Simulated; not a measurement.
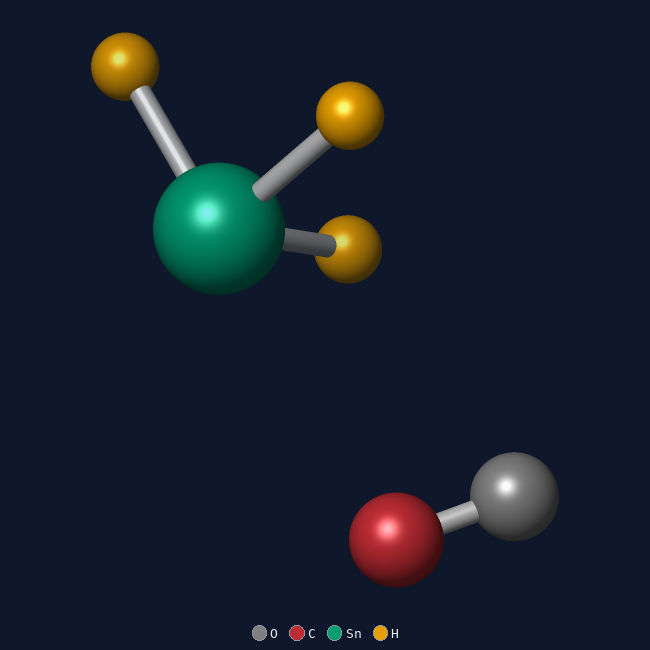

The species has charge −1 and is a spin singlet. The geometry was computed by an optimisation with PBE0-D4/def2-TZVPD. No frequency run is at hand to confirm it as a minimum. Level of theory: RKS PBE0-D4/def2-TZVPPD, core potentials on Sn.

Q: What is the HOMO energy (Kohn–Sham orbital)?

A: −0.53 eV.

Time and hardware: the PBE0-D4/def2-TZVPPD run behind this (6 atoms in its input) took 3.2 s of wall time on 2 threads of Arm Neoverse V2. The host was shared with other jobs. The program was a development build.
